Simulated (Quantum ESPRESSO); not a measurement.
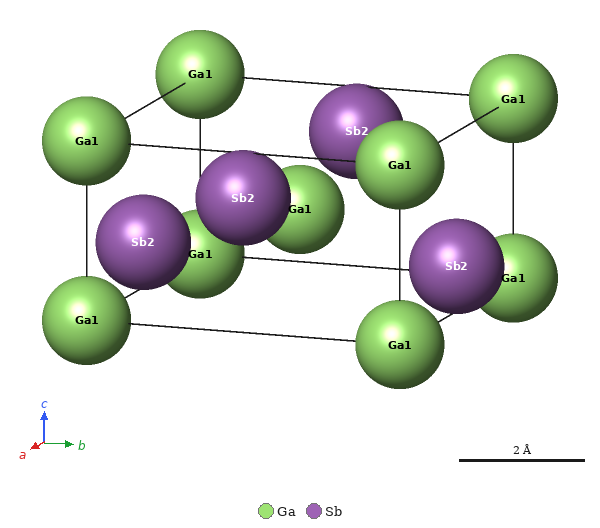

Fig. 1: The structure (spheres-only view of the cell 2 times as large as that of the calculation, set on its symmetry axes, seen slightly off an axis; atoms are numbered from 1 in the order of the input). An atom can appear more than once, as a periodic image.

# GaSb: relaxation of cell and atoms (part 1 of 2)

The run: relaxation of cell and atoms of GaSb (I-4m2, 2 atoms in the cell). Method and program: Kohn-Sham DFT of a periodic cell, WC, GBRV 1.5 PBE (Quantum ESPRESSO 7.5).

The run did not end well.

## The input
```
&CONTROL
  calculation = 'vc-relax'
  prefix = 'pwscf'
  outdir = './tmp'
  pseudo_dir = './pseudo'
  tprnfor = .true.
  tstress = .true.
  disk_io = 'low'
  nstep = 40
  forc_conv_thr = 0.0004
  etot_conv_thr = 1d-05
/
&SYSTEM
  ibrav = 0
  nat = 2
  ntyp = 2
  ecutwfc = 56
  ecutrho = 448
  nbnd = 25
  input_dft = 'wc'
  occupations = 'smearing'
  smearing = 'gaussian'
  degauss = 0.00734986
/
&ELECTRONS
  conv_thr = 4d-10
  electron_maxstep = 120
  mixing_beta = 0.5
/
&IONS
  ion_dynamics = 'bfgs'
/
&CELL
  cell_dynamics = 'bfgs'
  press = 60
  press_conv_thr = 0.3
/
ATOMIC_SPECIES
Ga    69.7230 ga_pbe_v1.4.uspp.F.UPF
Sb   121.7600 sb_pbe_v1.4.uspp.F.UPF
CELL_PARAMETERS angstrom
  -2.6750000000    2.6750000000    1.4750000000
   2.6750000000   -2.6750000000    1.4750000000
   2.6750000000    2.6750000000   -1.4750000000
ATOMIC_POSITIONS crystal
Ga     0.0000000000    0.0000000000    0.0000000000
Sb     0.7500000000    0.2500000000    0.5000000000
K_POINTS automatic
23 23 23 0 0 0
```

Machine: 1 thread of Intel Xeon (Sapphire Rapids), 176 GiB of memory available, shared host.

Launched with:
```bash
OMP_NUM_THREADS=1 pw.x -in pw.in > pw.out
```

## Output
```
This program is part of the open-source Quantum ESPRESSO suite
     for quantum simulation of materials; please cite
         "P. Giannozzi et al., J. Phys.:Condens. Matter 21 395502 (2009);
         "P. Giannozzi et al., J. Phys.:Condens. Matter 29 465901 (2017);
         "P. Giannozzi et al., J. Chem. Phys. 152 154105 (2020);
          URL
     in publications or presentations arising from this work. More details at

     IMPORTANT: XC functional enforced from input :
     Exchange-correlation= WC
                           (   1   4  11   4   0   0   0)
     Any further DFT definition will be discarded
     Please, verify this is what you really want

     Message from routine setup:
     using ibrav=0 with symmetry is DISCOURAGED, use correct ibrav instead

     G-vector sticks info
     --------------------
     sticks:   dense  smooth     PW     G-vecs:    dense   smooth      PW
     Sum        1411     719    233                45527    16129    3035

     Using Slab Decomposition

     bravais-lattice index     =            0
     lattice parameter (alat)  =       7.6731  a.u.
     unit-cell volume          =     284.9025 (a.u.)^3
     number of atoms/cell      =            2
     number of atomic types    =            2
     number of electrons       =        34.00
     number of Kohn-Sham states=           25
     kinetic-energy cutoff     =      56.0000  Ry
     charge density cutoff     =     448.0000  Ry
     scf convergence threshold =      4.0E-10
     mixing beta               =       0.5000
     number of iterations used =            8  plain     mixing
     energy convergence thresh.=      1.0E-05
     force convergence thresh. =      4.0E-04
     press convergence thresh. =      3.0E-01
     Exchange-correlation= WC
                           (   1   4  11   4   0   0   0)
     nstep                     =           40

     celldm(1)=   7.673050  celldm(2)=   0.000000  celldm(3)=   0.000000
     celldm(4)=   0.000000  celldm(5)=   0.000000  celldm(6)=   0.000000

     crystal axes: (cart. coord. in units of alat)
               a(1) = (  -0.658802   0.658802   0.363264 )
               a(2) = (   0.658802  -0.658802   0.363264 )
               a(3) = (   0.658802   0.658802  -0.363264 )

     reciprocal axes: (cart. coord. in units 2 pi/alat)
               b(1) = ( -0.000000  0.758954  1.376408 )
               b(2) = (  0.758954 -0.000000  1.376408 )
               b(3) = (  0.758954  0.758954  0.000000 )

     PseudoPot. # 1 for Ga read from file:
     ga_pbe_v1.4.uspp.F.UPF
     Pseudo is Ultrasoft + core correction, Zval = 19.0
     Generated by new atomic code, or converted to UPF format
     Using radial grid of  871 points,  6 beta functions with:
                l(1) =   0
                l(2) =   0
                l(3) =   1
                l(4) =   1
                l(5) =   2
                l(6) =   2
     Q(r) pseudized with  8 coefficients,  rinner =    1.250   1.250   1.250
                                                       1.250   1.250

     PseudoPot. # 2 for Sb read from file:
     sb_pbe_v1.4.uspp.F.UPF
     Pseudo is Ultrasoft + core correction, Zval = 15.0
     Generated by new atomic code, or converted to UPF format
     Using radial grid of  891 points,  6 beta functions with:
                l(1) =   0
                l(2) =   0
                l(3) =   1
                l(4) =   1
                l(5) =   2
                l(6) =   2
     Q(r) pseudized with  8 coefficients,  rinner =    1.350   1.350   1.350
                                                       1.350   1.350

     atomic species   valence    mass     pseudopotential
     Ga               19.00    69.72300     Ga( 1.00)
     Sb               15.00   121.76000     Sb( 1.00)

      8 Sym. Ops. (no inversion) found

   Cartesian axes

     site n.     atom                  positions (alat units)
         1        Ga     tau(   1) = (   0.0000000   0.0000000   0.0000000  )
         2        Sb     tau(   2) = (   0.0000000   0.6588016   0.1816322  )

     number of k points=   936  Gaussian smearing, width (Ry)=  0.0073

     Number of k-points >= 100: set verbosity='high' to print them.

     Dense  grid:    45527 G-vectors     FFT dimensions: (  54,  54,  54)

     Smooth grid:    16129 G-vectors     FFT dimensions: (  40,  40,  40)

     Initial potential from superposition of free atoms

     starting charge      32.0000, renormalised to      34.0000
     Starting wfcs are   21 randomized atomic wfcs +    4 random wfcs

     Self-consistent Calculation

     iteration #  1     ecut=    56.00 Ry     beta= 0.50
     Davidson diagonalization with overlap
     ethr =  1.00E-02,  avg # of iterations =  6.3

     total energy              =    -582.30505478 Ry
     estimated scf accuracy    <      29.79481605 Ry

     iteration #  2     ecut=    56.00 Ry     beta= 0.50
     Davidson diagonalization with overlap
     ethr =  1.00E-02,  avg # of iterations =  3.0

     total energy              =    -599.11726655 Ry
     estimated scf accuracy    <      17.01132998 Ry

     iteration #  3     ecut=    56.00 Ry     beta= 0.50
     Davidson diagonalization with overlap
     ethr =  1.00E-02,  avg # of iterations =  2.0

     total energy              =    -600.09305282 Ry
     estimated scf accuracy    <       2.24594489 Ry

     iteration #  4     ecut=    56.00 Ry     beta= 0.50
     Davidson diagonalization with overlap
     ethr =  6.61E-03,  avg # of iterations =  1.1

     total energy              =    -599.76451352 Ry
     estimated scf accuracy    <       0.71456410 Ry

     iteration #  5     ecut=    56.00 Ry     beta= 0.50
     Davidson diagonalization with overlap
     ethr =  2.10E-03,  avg # of iterations =  2.1

     total energy              =    -599.91895903 Ry
     estimated scf accuracy    <       0.00496989 Ry

     iteration #  6     ecut=    56.00 Ry     beta= 0.50
     Davidson diagonalization with overlap
     ethr =  1.46E-05,  avg # of iterations =  6.0

     total energy              =    -599.89890827 Ry
     estimated scf accuracy    <       0.04704098 Ry

     iteration #  7     ecut=    56.00 Ry     beta= 0.50
     Davidson diagonalization with overlap
     ethr =  1.46E-05,  avg # of iterations =  3.1

     total energy              =    -599.90982453 Ry
     estimated scf accuracy    <       0.00009955 Ry

     iteration #  8     ecut=    56.00 Ry     beta= 0.50
     Davidson diagonalization with overlap
     ethr =  2.93E-07,  avg # of iterations =  3.1

     total energy              =    -599.90983168 Ry
     estimated scf accuracy    <       0.00000953 Ry

     iteration #  9     ecut=    56.00 Ry     beta= 0.50
     Davidson diagonalization with overlap
     ethr =  2.80E-08,  avg # of iterations =  3.4

     total energy              =    -599.90983538 Ry
     estimated scf accuracy    <       0.00000081 Ry

     iteration # 10     ecut=    56.00 Ry     beta= 0.50
     Davidson diagonalization with overlap
     ethr =  2.40E-09,  avg # of iterations =  2.5

     total energy              =    -599.90983570 Ry
     estimated scf accuracy    <       0.00000008 Ry

     iteration # 11     ecut=    56.00 Ry     beta= 0.50
     Davidson diagonalization with overlap
     ethr =  2.43E-10,  avg # of iterations =  2.1

     total energy              =    -599.90983571 Ry
     estimated scf accuracy    <          3.8E-09 Ry

     iteration # 12     ecut=    56.00 Ry     beta= 0.50
     Davidson diagonalization with overlap
     ethr =  1.11E-11,  avg # of iterations =  2.1

     total energy              =    -599.90983571 Ry
     estimated scf accuracy    <          5.4E-10 Ry

     iteration # 13     ecut=    56.00 Ry     beta= 0.50
     Davidson diagonalization with overlap
     ethr =  1.58E-12,  avg # of iterations =  2.1

     End of self-consistent calculation

     Number of k-points >= 100: set verbosity='high' to print the bands.

     the Fermi energy is    12.6092 ev

!    total energy              =    -599.90983571 Ry
     estimated scf accuracy    <          4.9E-11 Ry
     smearing contrib. (-TS)   =      -0.00026290 Ry
     internal energy E=F+TS    =    -599.90957281 Ry

     The total energy is F=E-TS. E is the sum of the following terms:
     one-electron contribution =    -414.96539636 Ry
     hartree contribution      =     226.04590732 Ry
     xc contribution           =     -92.28125923 Ry
     ewald contribution        =    -318.70882454 Ry

     convergence has been achieved in  13 iterations

     Forces acting on atoms (cartesian axes, Ry/au):

     atom    1 type  1   force =     0.00000000    0.00000000    0.00000000
     atom    2 type  2   force =     0.00000000    0.00000000    0.00000000

     Total force =     0.000000     Total SCF correction =     0.000000

     Computing stress (Cartesian axis) and pressure

          total   stress  (Ry/bohr**3)                   (kbar)     P=       64.44
   0.00038981   0.00000000   0.00000000           57.34        0.00        0.00
   0.00000000   0.00038981   0.00000000            0.00       57.34        0.00
   0.00000000   0.00000000   0.00053464            0.00        0.00       78.65

     BFGS Geometry Optimization
     Energy error            =      1.2E-04 Ry
     Gradient error          =      0.0E+00 Ry/Bohr
     Cell gradient error     =      1.9E+01 kbar

     number of scf cycles    =   1
     number of bfgs steps    =   0

     enthalpy           new  =    -599.7936320611 Ry

     new trust radius        =       0.0106983714 bohr
     new conv_thr            =       0.0000000004 Ry

     new unit-cell volume =    285.54732 a.u.^3 (    42.31375 Ang^3 )
     density =      7.51446 g/cm^3

CELL_PARAMETERS (angstrom)
  -2.673792257   2.673792257   1.479674462
   2.673792257  -2.673792257   1.479674462
   2.673792257   2.673792257  -1.479674462

ATOMIC_POSITIONS (crystal)
Ga               0.0000000000        0.0000000000        0.0000000000
Sb               0.7500000000        0.2500000000        0.5000000000

     NEW-OLD atomic charge density approx. for the potential
     New effective cutoffs (rho, wfc):  447.82   56.05

     Self-consistent Calculation

     iteration #  1     ecut=    56.00 Ry     beta= 0.50
     Davidson diagonalization with overlap
     ethr =  1.00E-06,  avg # of iterations =  3.4

     Threshold (ethr) on eigenvalues was too large:
     Diagonalizing with lowered threshold

     Davidson diagonalization with overlap
     ethr =  4.43E-09,  avg # of iterations =  3.2

     total energy              =    -599.91020415 Ry
     estimated scf accuracy    <       0.00000156 Ry

     iteration #  2     ecut=    56.00 Ry     beta= 0.50
     Davidson diagonalization with overlap
     ethr =  4.57E-09,  avg # of iterations =  1.4

     total energy              =    -599.91020419 Ry
     estimated scf accuracy    <       0.00000019 Ry

     iteration #  3     ecut=    56.00 Ry     beta= 0.50
     Davidson diagonalization with overlap
     ethr =  5.67E-10,  avg # of iterations =  2.5

     total energy              =    -599.91020421 Ry
     estimated scf accuracy    <       0.00000001 Ry

     iteration #  4     ecut=    56.00 Ry     beta= 0.50
     Davidson diagonalization with overlap
     ethr =  3.04E-11,  avg # of iterations =  3.7

     total energy              =    -599.91020422 Ry
     estimated scf accuracy    <          1.0E-09 Ry

     iteration #  5     ecut=    56.00 Ry     beta= 0.50
     Davidson diagonalization with overlap
     ethr =  3.05E-12,  avg # of iterations =  1.5

     End of self-consistent calculation

     Number of k-points >= 100: set verbosity='high' to print the bands.

     the Fermi energy is    12.5721 ev

!    total energy              =    -599.91020422 Ry
     estimated scf accuracy    <          8.1E-11 Ry
     smearing contrib. (-TS)   =      -0.00027007 Ry
     internal energy E=F+TS    =    -599.90993414 Ry

     The total energy is F=E-TS. E is the sum of the following terms:
     one-electron contribution =    -415.36341962 Ry
     hartree contribution      =     226.19881235 Ry
     xc contribution           =     -92.27836704 Ry
     ewald contribution        =    -318.46695983 Ry

     convergence has been achieved in   5 iterations

     Forces acting on atoms (cartesian axes, Ry/au):

     atom    1 type  1   force =     0.00000000    0.00000000    0.00000000
     atom    2 type  2   force =     0.00000000    0.00000000    0.00000000

     Total force =     0.000000     Total SCF correction =     0.000000

     Computing stress (Cartesian axis) and pressure

          total   stress  (Ry/bohr**3)                   (kbar)     P=       62.46
   0.00038544   0.00000000   0.00000000           56.70        0.00        0.00
  -0.00000000   0.00038544   0.00000000           -0.00       56.70        0.00
   0.00000000   0.00000000   0.00050288            0.00        0.00       73.98

     Energy error            =      1.1E-04 Ry
     Gradient error          =      0.0E+00 Ry/Bohr
     Cell gradient error     =      1.4E+01 kbar

     number of scf cycles    =   2
     number of bfgs steps    =   1

     enthalpy           old  =    -599.7936320611 Ry
     enthalpy           new  =    -599.7937375426 Ry

     CASE: enthalpy          _new < enthalpy          _old

     new trust radius        =       0.0160149552 bohr
     new conv_thr            =            4.0E-12 Ry

     new unit-cell volume =    286.26714 a.u.^3 (    42.42041 Ang^3 )
     density =      7.49557 g/cm^3

CELL_PARAMETERS (angstrom)
  -2.670839612   2.670839612   1.486686154
   2.670839612  -2.670839612   1.486686154
   2.670839612   2.670839612  -1.486686154

ATOMIC_POSITIONS (crystal)
Ga               0.0000000000        0.0000000000        0.0000000000
Sb               0.7500000000        0.2500000000        0.5000000000

     NEW-OLD atomic charge density approx. for the potential
     New effective cutoffs (rho, wfc):  448.68   56.17

     Self-consistent Calculation

     iteration #  1     ecut=    56.00 Ry     beta= 0.50
     Davidson diagonalization with overlap
     ethr =  1.00E-06,  avg # of iterations =  4.1

     Threshold (ethr) on eigenvalues was too large:
     Diagonalizing with lowered threshold

     Davidson diagonalization with overlap
     ethr =  1.06E-08,  avg # of iterations =  3.4

     total energy              =    -599.91061427 Ry
     estimated scf accuracy    <       0.00000372 Ry

     iteration #  2     ecut=    56.00 Ry     beta= 0.50
     Davidson diagonalization with overlap
     ethr =  1.09E-08,  avg # of iterations =  1.4

     total energy              =    -599.91061436 Ry
     estimated scf accuracy    <       0.00000047 Ry

     iteration #  3     ecut=    56.00 Ry     beta= 0.50
     Davidson diagonalization with overlap
     ethr =  1.37E-09,  avg # of iterations =  2.4

     total energy              =    -599.91061441 Ry
     estimated scf accuracy    <       0.00000003 Ry

     iteration #  4     ecut=    56.00 Ry     beta= 0.50
     Davidson diagonalization with overlap
     ethr =  7.89E-11,  avg # of iterations =  3.0

     total energy              =    -599.91061442 Ry
     estimated scf accuracy    <          2.5E-09 Ry
```
